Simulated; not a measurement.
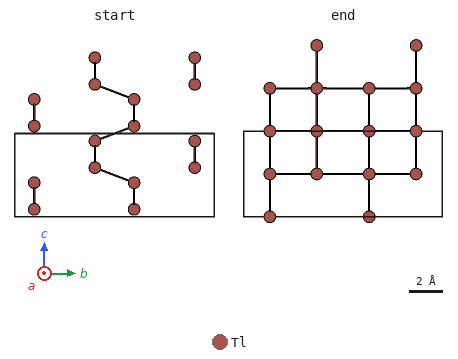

The structure of crystalline Tl (built on the black phosphorus_64 type) (coarse preliminary run) before (left) and after (right) a relaxation, at one scale.

A ball-and-stick model of the conventional cell (2 times the calculation's cell), repeated 1 × 1 × 2 with one cell outlined, seen along the a axis. Lengths and directions refer to the drawn axes.

Case: black phosphorus type (Cmce, No. 64).

These are results of an electronic-structure code, DFT PBE, scalar-relativistic, plane waves, PAW, not measurements.

The input:
```yaml
crystal:
  lattice:
    - [1.9557339937, -6.2039900104, 0.0]
    - [1.9557339937, 6.2039900104, 0.0]
    - [0.0, 0.0, 5.1759002372]
  atoms:
    - { symbol: Tl, position: [0.098, 0.902, 0.91] }
    - { symbol: Tl, position: [0.598, 0.402, 0.59] }
    - { symbol: Tl, position: [0.902, 0.098, 0.09] }
    - { symbol: Tl, position: [0.402, 0.598, 0.41] }
basis:
  ecutwfc: 420
kpoints:
  mp_grid: { grid: [6, 6, 4] }
hamiltonian:
  xc: pbe
scf:
  occupations: { method: gaussian, width: 0.1 }
  lower_state_search: "off"
output:
  forces: true
  stress: true
  eigenvalues: true
relax:
  adjacent_minimum: "off"
  f_tol: 0.04
  max_steps: 70
  cell: { stress_tol: 0.4 }
```

What changed between the two?

The largest moves relative to the cell, 0.64 Å, are those of Tl1, Tl2, Tl3 and Tl4. Tl2 goes along [0 −1 −3]. Cell: a 3.911 → 3.981 Å (+1.8 %), b 12.408 → 12.344 Å (−0.5 %), c 5.176 → 5.325 Å (+2.9 %). Volume +4.2 %. Some distances before and after: Tl1–Tl3 4.350 → 3.529 Å, Tl1–Tl2 2.563 → 3.323 Å, Tl1–Tl2 (another image) 4.026 → 3.325 Å, Tl1–Tl3 (another image) 2.604 → 3.258 Å. New bonds form: Tl1–Tl2 (4.03 → 3.33 Å), Tl3–Tl4 (4.03 → 3.33 Å). Bond angles that change, for instance: Tl2–Tl1–Tl2 99.5° → 73.6°, Tl2–Tl1–Tl3 103.4° → 90.0°. The space group (tolerance 0.01 Å) goes from Cmce (No. 64) to Fmmm (No. 69). Over 4 accepted moves (5 points after the start) the energy falls by 1205 meV per atom. The largest force component goes from 3.3 to 0.018 eV/Å. Pressure: 20.04 GPa at the start and −0.07 GPa at the end. At 1 point the geometry stayed and the basis and grid were re-selected for the new cell (energy shift of 0.3 meV per atom at most each time). The run took about 50 core-seconds on a shared host.
